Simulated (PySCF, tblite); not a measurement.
# C4H13BrOSi2: geometry, infrared bands and NMR shifts

What infrared bands and NMR shifts should C4H13BrOSi2 (`CO[C@@H]([SiH2]Br)[SiH](C)C`) show?

Computed with tblite 0.8.0 and PySCF 2.14.0, with density-fitted response routines of our own, on a single molecule in the gas phase. Atoms are numbered from 0 throughout.

## Step 1: The molecule as given

21 atoms, charge 0, multiplicity 1; geometry from: force field or distance geometry start.

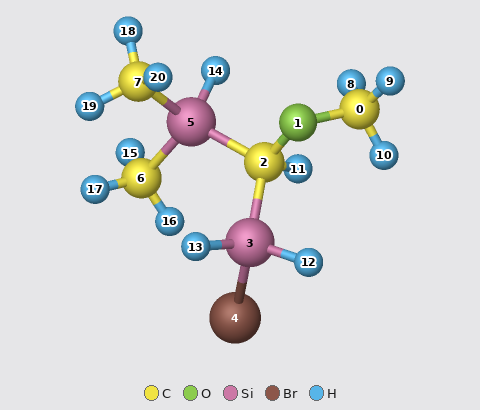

As it starts; carbon yellow, oxygen green, silicon pink, bromine brown, hydrogen blue, atoms numbered.

## Step 2: Relaxing the molecule with GFN2-xTB

What the job is given:

```
{"job": {"kind": "relax", "xc": "GFN2-xTB", "basis": "xTB"}, "charge": 0, "multiplicity": 1}
C      2.172800     1.861700     0.382900
O      1.245400     0.992000     0.995100
C      0.789200     0.092900     0.049200
Si     1.312600    -1.616100     0.418200
Br     1.365000    -2.886500    -1.453100
Si    -1.028000     0.305300    -0.324400
C     -1.676500    -1.013200    -1.473800
C     -2.116200     0.395600     1.162200
H      1.638000     2.403200    -0.424000
H      2.634500     2.547900     1.106300
H      2.965400     1.260200    -0.089500
H      1.308000     0.402300    -0.899700
H      2.697700    -1.574600     0.924700
H      0.512700    -2.308100     1.428100
H     -1.166900     1.598100    -1.036200
H     -2.266400    -0.499300    -2.250600
H     -0.840300    -1.524000    -1.963900
H     -2.350000    -1.705300    -0.923700
H     -2.789500     1.288600     1.056400
H     -2.810000    -0.494900     1.182700
H     -1.606400     0.491200     2.132500
```

Command:

```console
OMP_NUM_THREADS=1 python probes_run.py task.json out
```

This one command runs all jobs of the session in turn.

Output:

```text
step      E/eV     max force
  0    -729.24063    2.334
  1    -729.49680    0.914
  2    -729.56735    0.571
  3    -729.62322    0.597
  4    -729.69076    0.644
  5    -729.74415    0.561
  6    -729.77756    0.364
  7    -729.79729    0.276
  8    -729.81205    0.317
  9    -729.82701    0.361
 10    -729.83919    0.262
 11    -729.84650    0.177
 12    -729.85166    0.176
 13    -729.85684    0.250
 14    -729.86228    0.244
 15    -729.86678    0.153
 16    -729.87017    0.150
 17    -729.87376    0.198
 18    -729.87837    0.240
 19    -729.88300    0.188
 20    -729.88661    0.160
 21    -729.88951    0.126
 22    -729.89270    0.186
 23    -729.89715    0.225
 24    -729.90252    0.187
 25    -729.90721    0.153
 26    -729.91091    0.172
 27    -729.91461    0.163
 28    -729.91841    0.159
 29    -729.92231    0.148
 30    -729.92615    0.160
 31    -729.92960    0.149
 32    -729.93246    0.122
 33    -729.93469    0.121
 34    -729.93668    0.103
 35    -729.93898    0.130
 36    -729.94160    0.134
 37    -729.94395    0.104
 38    -729.94562    0.089
 39    -729.94679    0.076
 40    -729.94787    0.115
 41    -729.94892    0.108
 42    -729.94978    0.067
 43    -729.95054    0.074
 44    -729.95146    0.091
 45    -729.95267    0.135
 46    -729.95399    0.127
 47    -729.95505    0.080
 48    -729.95588    0.089
 49    -729.95680    0.113
 50    -729.95802    0.136
 51    -729.95945    0.102
 52    -729.96079    0.076
 53    -729.96166    0.067
 54    -729.96298    0.131
 55    -729.96448    0.140
 56    -729.96596    0.080
 57    -729.96704    0.077
 58    -729.96810    0.093
 59    -729.96968    0.155
 60    -729.97192    0.168
 61    -729.97401    0.114
 62    -729.97505    0.111
 63    -729.97642    0.089
 64    -729.97723    0.089
 65    -729.97881    0.081
 66    -729.98004    0.077
 67    -729.98147    0.084
 68    -729.98264    0.067
 69    -729.98382    0.068
 70    -729.98479    0.065
 71    -729.98553    0.059
 72    -729.98611    0.066
 73    -729.98676    0.073
 74    -729.98757    0.067
 75    -729.98889    0.065
 76    -729.98939    0.066
 77    -729.99004    0.063
 78    -729.99052    0.056
 79    -729.99102    0.050
 80    -729.99140    0.053
 81    -729.99175    0.047
 82    -729.99211    0.045
 83    -729.99251    0.047
 84    -729.99294    0.045
 85    -729.99341    0.061
 86    -729.99400    0.060
 87    -729.99469    0.065
 88    -729.99542    0.070
 89    -729.99599    0.055
 90    -729.99651    0.056
 91    -729.99697    0.055
 92    -729.99743    0.045
 93    -729.99775    0.037
 94    -729.99797    0.034
 95    -729.99819    0.042
 96    -729.99858    0.055
 97    -729.99923    0.072
 98    -730.00012    0.070
 99    -730.00090    0.062
100    -730.00138    0.043
101    -730.00163    0.038
102    -730.00184    0.035
103    -730.00208    0.041
104    -730.00237    0.031
105    -730.00263    0.038
106    -730.00281    0.041
107    -730.00306    0.037
108    -730.00331    0.025
109    -730.00352    0.024
110    -730.00365    0.025
111    -730.00375    0.020
112    -730.00388    0.025
113    -730.00405    0.029
114    -730.00428    0.029
115    -730.00454    0.032
116    -730.00480    0.035
117    -730.00509    0.042
118    -730.00539    0.030
119    -730.00570    0.027
120    -730.00586    0.028
121    -730.00610    0.035
122    -730.00644    0.045
123    -730.00691    0.057
124    -730.00736    0.051
125    -730.00775    0.045
126    -730.00808    0.045
127    -730.00838    0.051
128    -730.00877    0.049
129    -730.00921    0.048
130    -730.00971    0.065
131    -730.01016    0.068
132    -730.01107    0.086
133    -730.01217    0.118
134    -730.01228    0.150
135    -730.01403    0.087
136    -730.01464    0.057
137    -730.01559    0.057
138    -730.01597    0.048
139    -730.01643    0.051
140    -730.01677    0.041
141    -730.01706    0.040
142    -730.01742    0.042
143    -730.01791    0.068
144    -730.01862    0.081
145    -730.01955    0.068
146    -730.02057    0.063
147    -730.02104    0.109
148    -730.02199    0.082
149    -730.02251    0.056
150    -730.02325    0.030
151    -730.02341    0.024
152    -730.02360    0.025
153    -730.02375    0.031
154    -730.02394    0.028
155    -730.02412    0.027
156    -730.02426    0.022
157    -730.02438    0.024
158    -730.02450    0.025
159    -730.02465    0.035
160    -730.02481    0.031
161    -730.02497    0.035
162    -730.02514    0.033
163    -730.02533    0.030
164    -730.02553    0.034
165    -730.02571    0.033
166    -730.02585    0.023
167    -730.02596    0.018
168    -730.02604    0.018
169    -730.02611    0.016
170    -730.02619    0.018
171    -730.02630    0.022
172    -730.02643    0.028
173    -730.02654    0.023
174    -730.02662    0.016
175    -730.02667    0.021
176    -730.02672    0.018
177    -730.02677    0.016
178    -730.02682    0.016
179    -730.02687    0.015
180    -730.02691    0.019
181    -730.02697    0.019
182    -730.02702    0.019
183    -730.02708    0.020
184    -730.02714    0.022
185    -730.02721    0.023
186    -730.02727    0.023
187    -730.02735    0.024
188    -730.02745    0.024
189    -730.02755    0.025
190    -730.02766    0.027
191    -730.02778    0.031
192    -730.02792    0.034
193    -730.02807    0.033
194    -730.02824    0.031
195    -730.02845    0.029
196    -730.02864    0.029
197    -730.02876    0.030
198    -730.02885    0.027
199    -730.02893    0.018
200    -730.02901    0.019
201    -730.02905    0.021
202    -730.02908    0.017
203    -730.02910    0.010
```

Relaxation path: (not every step is listed)

| step | energy from step 0 (eV) | largest force (eV/Å) |
| --- | --- | --- |
| 0 | 0.0000 | 2.3340 |
| 1 | -0.2562 | 0.9138 |
| 2 | -0.3267 | 0.5710 |
| 3 | -0.3826 | 0.5967 |
| 4 | -0.4501 | 0.6435 |
| 5 | -0.5035 | 0.5614 |
| 6 | -0.5369 | 0.3639 |
| 7 | -0.5567 | 0.2764 |
| 8 | -0.5714 | 0.3170 |
| 27 | -0.6740 | 0.1630 |
| 46 | -0.7134 | 0.1266 |
| 65 | -0.7382 | 0.0810 |
| 84 | -0.7523 | 0.0450 |
| 103 | -0.7614 | 0.0411 |
| 122 | -0.7658 | 0.0450 |
| 141 | -0.7764 | 0.0400 |
| 160 | -0.7842 | 0.0311 |
| 179 | -0.7862 | 0.0152 |
| 198 | -0.7882 | 0.0268 |
| 199 | -0.7883 | 0.0178 |
| 200 | -0.7884 | 0.0195 |
| 201 | -0.7884 | 0.0213 |
| 202 | -0.7885 | 0.0168 |
| 203 | -0.7885 | 0.0098 |

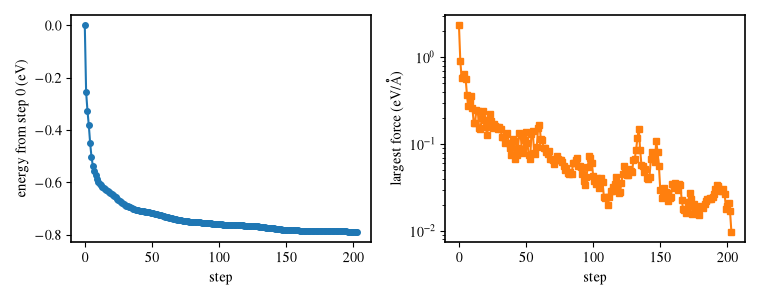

Energy and force, step by step.

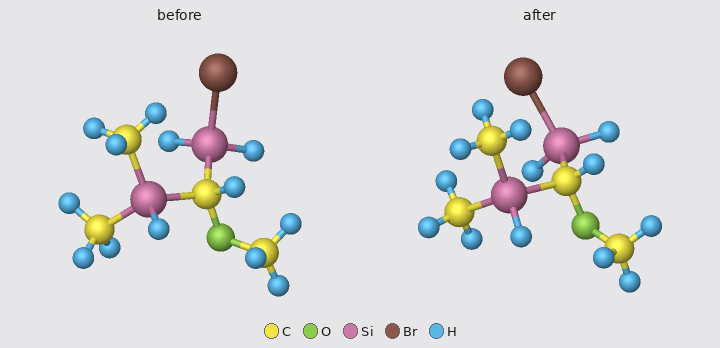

The geometry before (left) and after (right).

Close pairs (by a distance rule), those that changed most:

| bond | before (Å) | after (Å) | change (Å) |
| --- | --- | --- | --- |
| C2–Si3 | 1.825 | 1.894 | +0.069 |
| O1–C2 | 1.382 | 1.447 | +0.064 |
| C2–Si5 | 1.867 | 1.928 | +0.061 |
| Si5–C7 | 1.845 | 1.898 | +0.053 |
| C7–H19 | 1.129 | 1.087 | -0.042 |
| Si3–Br4 | 2.262 | 2.222 | -0.041 |
| C7–H18 | 1.123 | 1.086 | -0.038 |
| Si5–C6 | 1.866 | 1.898 | +0.032 |

The final coordinates are the input of the step that follows.

## Step 3: Infrared spectrum with GFN2-xTB

What the job is given:

```
{"job": {"kind": "ir", "xc": "GFN2-xTB", "basis": "xTB"}, "charge": 0, "multiplicity": 1}
C      2.050331     1.976827     0.206355
O      1.444546     0.882575     0.830549
C      0.865572    -0.084748    -0.075784
Si     1.273762    -1.661681     0.890594
Br     0.282306    -3.400663    -0.073184
Si    -0.973191     0.386897    -0.414378
C     -1.638176    -0.590286    -1.899011
C     -1.968668     0.027258     1.160963
H      1.339260     2.528922    -0.416721
H      2.415843     2.626471     1.000479
H      2.894201     1.659477    -0.420755
H      1.435998    -0.081270    -1.014675
H      2.699566    -1.963888     0.847200
H      0.747858    -1.616135     2.244005
H     -0.988467     1.833719    -0.698190
H     -2.659629    -0.294810    -2.116631
H     -1.051600    -0.415785    -2.796505
H     -1.640417    -1.660904    -1.713449
H     -2.962099     0.460954     1.096807
H     -2.091543    -1.041028     1.322393
H     -1.484372     0.445041     2.039467
```

Output:

```text
mode    cm-1     km/mol
  1      24.2      2.39
  2      47.1      3.00
  3      70.7      5.23
  4      86.0      5.29
  5     111.7      0.15
  6     131.5      1.01
  7     138.5      4.68
  8     144.6      4.06
  9     147.8      0.40
 10     174.8      0.41
 11     215.9      6.55
 12     245.2      5.99
 13     286.5     10.65
 14     366.9     16.88
 15     434.4     14.48
 16     464.1     46.14
 17     566.4     10.87
 18     601.1     54.98
 19     634.2     50.22
 20     661.2     96.70
 21     706.3    161.53
 22     734.6    293.73
 23     763.3      7.14
 24     778.0    225.39
 25     803.9      6.96
 26     832.6    189.16
 27     837.0    172.95
 28     850.7     78.03
 29     872.6    208.35
 30     940.2     34.68
 31    1076.4     35.37
 32    1107.9    100.46
 33    1137.6      4.04
 34    1154.6      0.27
 35    1269.7     16.97
 36    1372.8     21.75
 37    1380.9     17.85
 38    1409.6      1.20
 39    1471.2      3.90
 40    1476.1      1.66
 41    1481.2      1.78
 42    1483.4      0.48
 43    1487.7      2.00
 44    1491.1      2.38
 45    2167.7    418.81
 46    2297.7    278.24
 47    2351.4    177.00
 48    2843.7     51.48
 49    2893.8     60.02
 50    2939.6     46.26
 51    3018.7     24.86
 52    3024.8     27.86
 53    3033.7     16.86
 54    3037.8     17.87
 55    3040.3     18.23
 56    3044.6     13.78
 57    3050.4     35.21
```

Which atoms move in the most intense modes:

| cm⁻¹ | km/mol | atoms |
| --- | --- | --- |
| 735 | 293.7 | H12 25 %, H13 15 % |
| 778 | 225.4 | H13 46 %, H12 46 % |
| 833 | 189.2 | H16 27 %, Si5 21 %, C6 12 % |
| 837 | 172.9 | H19 25 %, H20 18 %, H17 14 %, C7 11 % |
| 873 | 208.3 | C2 33 %, Si5 14 %, H15 11 % |
| 2168 | 418.8 | H14 97 % |
| 2298 | 278.2 | H12 94 % |
| 2351 | 177.0 | H13 94 % |

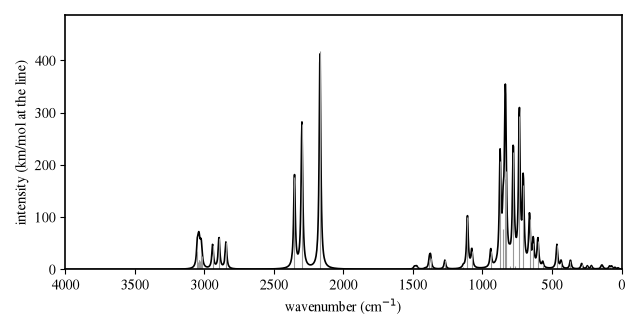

The infrared spectrum from these modes, unscaled. Lines are broadened to a width of 14 cm⁻¹ (Lorentzian).

## Step 4: Nuclear shieldings: PBE0/pcSseg-1

Settings changed since step 3:

```diff
@@ -1,2 +1,2 @@
-{"job": {"kind": "ir", "xc": "GFN2-xTB", "basis": "xTB"}, "charge": 0, "multiplicity": 1}
+{"job": {"kind": "nmr", "xc": "PBE0", "basis": "pcSseg-1"}, "charge": 0, "multiplicity": 1}
 C      2.050331     1.976827     0.206355
```

Level: GIAO PBE0/pcSseg-1 NMR shielding, non-relativistic, gas phase.

Output:

```text
coarse grid: 78192 points
cycle   1  E = -3387.4202348950  dE = -7.029e-01  |g| = 9.258e-01  |ddm| = 4.082e+00
cycle   2  E = -3387.3555589085  dE =  6.468e-02  |g| = 9.288e-01  |ddm| = 1.315e+00
cycle   3  E = -3387.5050458580  dE = -1.495e-01  |g| = 2.778e-01  |ddm| = 9.897e-01
cycle   4  E = -3387.5175250549  dE = -1.248e-02  |g| = 6.392e-02  |ddm| = 2.194e-01
cycle   5  E = -3387.5183703005  dE = -8.452e-04  |g| = 1.418e-02  |ddm| = 5.946e-02
cycle   6  E = -3387.5184124591  dE = -4.216e-05  |g| = 2.036e-03  |ddm| = 1.147e-02
cycle   7  E = -3387.5184130230  dE = -5.639e-07  |g| = 6.657e-04  |ddm| = 2.549e-03
final grid: 162808 points
cycle   8  E = -3387.5183989265  dE = -1.150e-07  |g| = 7.239e-04  |ddm| = 3.364e-03
cycle   9  E = -3387.5183988857  dE =  4.084e-08  |g| = 8.207e-04  |ddm| = 1.688e-03
cycle  10  E = -3387.5183990675  dE = -1.818e-07  |g| = 8.376e-05  |ddm| = 9.055e-04
cycle  11  E = -3387.5183990689  dE = -1.362e-09  |g| = 1.075e-05  |ddm| = 7.998e-05
cycle  12  E = -3387.5183990689  dE = -2.728e-11  |g| = 6.965e-06  |ddm| = 1.682e-05
converged SCF energy = -3387.5183990689

GIAO shielding tensors (ppm)
atom      isotropic    diamagn.    paramagn.     s11        s22        s33       span
  0 C      124.598     244.307    -119.709     86.840    102.694    184.261     97.420
  1 O      349.012     398.981     -49.969    303.002    361.726    382.308     79.306
  2 C      117.977     258.181    -140.204     80.642     85.307    187.982    107.340
  3 Si     383.547     879.068    -495.520    361.497    376.938    412.207     50.709
  4 Br    2766.344    3126.817    -360.473   2624.629   2796.250   2878.154    253.525
  5 Si     377.118     882.091    -504.973    341.565    382.872    406.918     65.352
  6 C      189.806     254.372     -64.566    187.371    188.239    193.808      6.436
  7 C      193.014     254.953     -61.939    191.182    193.330    194.530      3.348
  8 H       28.116      30.736      -2.620     23.570     26.742     34.035     10.465
  9 H       27.980      28.496      -0.516     23.519     24.887     35.533     12.013
 10 H       28.607      29.421      -0.815     24.467     26.075     35.278     10.811
 11 H       28.722      35.073      -6.351     26.609     28.452     31.106      4.497
 12 H       26.485      28.423      -1.938     21.446     25.221     32.786     11.340
 13 H       26.710      29.769      -3.059     23.440     25.274     31.417      7.976
 14 H       26.983      31.477      -4.494     23.181     25.828     31.940      8.759
 15 H       31.605      29.628       1.978     26.830     28.147     39.839     13.008
 16 H       31.663      31.488       0.176     27.388     28.782     38.820     11.432
 17 H       31.069      32.137      -1.068     24.724     30.498     37.984     13.260
 18 H       31.596      30.025       1.571     26.805     27.957     40.026     13.221
 19 H       31.411      32.205      -0.795     26.252     30.737     37.243     10.990
 20 H       31.248      32.619      -1.371     26.347     29.488     37.908     11.561
```

Run time: 2.7 min. Hardware: 1 thread of Intel Xeon at 2.50GHz, shared host; peak memory 1.1 GiB.

Shifts follow as δ = σ(reference) − σ, with reference shieldings (ppm) from runs at the same level and on the same kind of geometry: 1H TMS 31.72, 13C TMS 186.9, 29Si TMS 349.2, 17O H2O 336.1, 79Br HBr 2622. The references are single molecules in the gas phase, so shifts against H2O, NH3, PH3, H3PO4 or CFCl3 are not on the usual liquid scales and can be off by tens of ppm. Atoms listed in one row are averaged.

| atoms | environment | σ (ppm) | δ (ppm) | δ scaled to CDCl3 |
| --- | --- | --- | --- | --- |
| C2 | sp3 CH bonded to O and 2 Si | 118.0 | 68.9 | 65.4 |
| C0 | methyl carbon bonded to O | 124.6 | 62.3 | 58.9 |
| C6 | methyl carbon bonded to Si | 189.8 | -2.9 | -4.7 |
| C7 | methyl carbon bonded to Si | 193.0 | -6.1 | -7.9 |
| H12 | hydrogen on a silicon bonded to C, Br | 26.48 | 5.23 | – |
| H13 | hydrogen on a silicon bonded to C, Br | 26.71 | 5.01 | – |
| H14 | hydrogen on a silicon bonded to 3 C | 26.98 | 4.73 | – |
| H8, H9, H10 | hydrogen on a methyl carbon bonded to O | 28.23 | 3.48 | 3.39 |
| H11 | hydrogen on an sp3 CH bonded to O and 2 Si | 28.72 | 2.99 | 2.93 |
| H18, H19, H20 | hydrogen on a methyl carbon bonded to Si | 31.42 | 0.30 | 0.39 |
| H15, H16, H17 | hydrogen on a methyl carbon bonded to Si | 31.45 | 0.27 | 0.36 |
| O1 | ether oxygen | 349.0 | -12.9 | – |
| Si5 | silicon bonded to 3 C, H | 377.1 | -28.0 | – |
| Si3 | silicon bonded to C, Br, 2 H | 383.5 | -34.4 | – |
| Br4 | bromine bonded to Si | 2766 | -144 | – |

The scaled column applies a straight-line fit of computed shieldings to shifts measured in CDCl3, with any fitted terms for Cl, Br or S neighbours (root-mean-square error 0.16 ppm for H, 1.9 ppm for C).

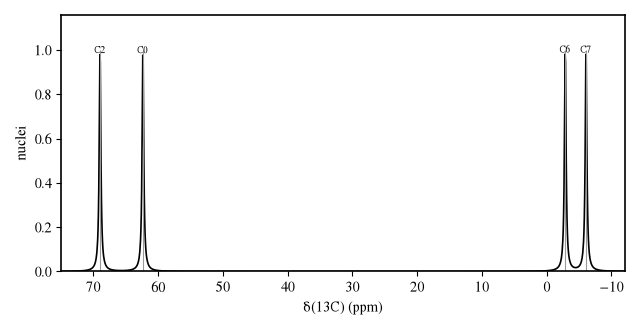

13C lines at the computed shifts, without couplings. Lines are broadened to a width of 0.30 ppm (Lorentzian).

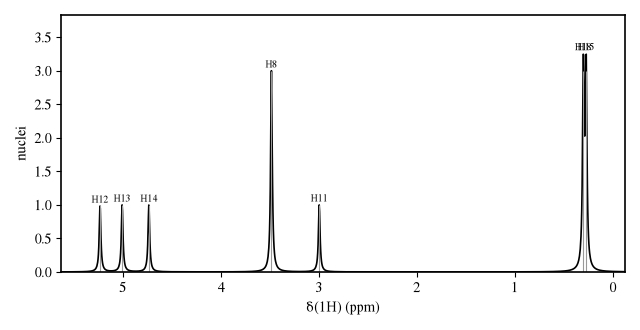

1H lines at the computed shifts, without couplings. Lines are broadened to a width of 0.02 ppm (Lorentzian).

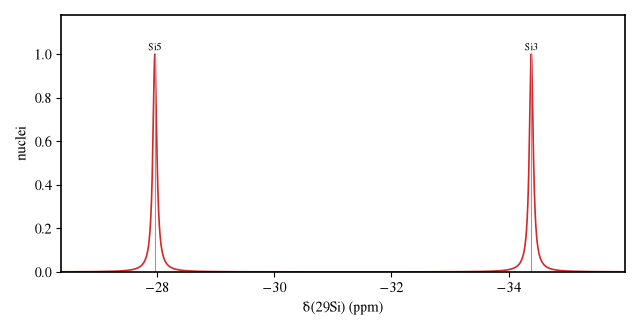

29Si lines at the computed shifts, without couplings. Lines are broadened to a width of 0.08 ppm (Lorentzian).

Charges from the same density, by scheme (e):

| atoms | Mulliken | IAO | Hirshfeld | ESP fit |
| --- | --- | --- | --- | --- |
| C0 | -0.03 | -0.20 | -0.04 | -0.21 |
| O1 | -0.53 | -0.39 | -0.13 | -0.23 |
| C2 | -0.50 | -0.46 | -0.13 | -0.09 |
| Si3 | 0.76 | 0.74 | 0.32 | 0.07 |
| Br4 | -0.40 | -0.29 | -0.11 | -0.16 |
| Si5 | 0.82 | 0.91 | 0.36 | 0.68 |
| C6 | -0.62 | -0.72 | -0.22 | -0.79 |
| C7 | -0.63 | -0.72 | -0.22 | -0.59 |

ESP fit charges:

C0 -0.21; O1 -0.23; C2 -0.09; Si3 0.07; Br4 -0.16; Si5 0.68; C6 -0.79; C7 -0.59; H8 0.08; H9 0.13; H10 0.10; H11 0.11; H12 0.02; H13 0.03; H14 -0.14; H15 0.20; H16 0.17; H17 0.21; H18 0.15; H19 0.14; H20 0.13

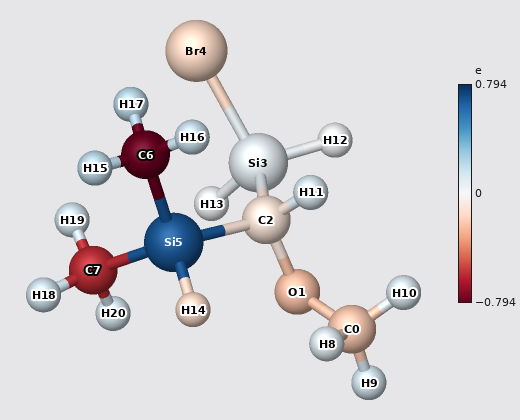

ESP fit charges, as colours on the atoms.

Mayer bond orders: C0–O1 0.92, O1–C2 0.81, C2–Si3 0.89, Si3–Br4 0.88, C2–Si5 0.81, Si5–C6 0.97, Si5–C7 0.97.

## Step 5: What came out

| quantity | value |
| --- | --- |
| strongest single infrared mode (GFN2-xTB) | 2168 cm⁻¹, 419 km/mol |
| zero-point energy (GFN2-xTB) | 99.0 kcal/mol |
| 13C shifts against TMS (PBE0/pcSseg-1) | 68.9, 62.3, -2.9, -6.1 ppm |
| 1H shifts against TMS (PBE0/pcSseg-1, means over atoms taken as alike) | 5.23, 5.01, 4.73, 3.48, 2.99, 0.30, 0.27 ppm |
| 17O shifts against H2O (PBE0/pcSseg-1) | -12.9 ppm |
| 29Si shifts against TMS (PBE0/pcSseg-1) | -28.0, -34.4 ppm |
| 79Br shifts against HBr (PBE0/pcSseg-1) | -144 ppm |

In words: Relaxing lowered the energy by 0.788 eV in 203 steps; the close pair that moved most is C2–Si3, from 1.825 to 1.894 Å. All 57 modes are real, so the xTB geometry is a minimum. The strongest single mode, at 2168 cm⁻¹, moves mainly H14. Unscaled tight-binding wavenumbers are off by several per cent, some by more. Its intensities can rank the bands wrongly. C2 (sp3 CH bonded to O and 2 Si) lies farthest downfield among carbon, at 68.9 ppm; pulled downfield by the heteroatom. At PBE0/pcSseg-1: Shielding is most anisotropic at Br4 (span 254 ppm, paramagnetic term -360 ppm). Spin-orbit coupling is left out, which matters for shieldings and couplings at and beside the heavy atoms.
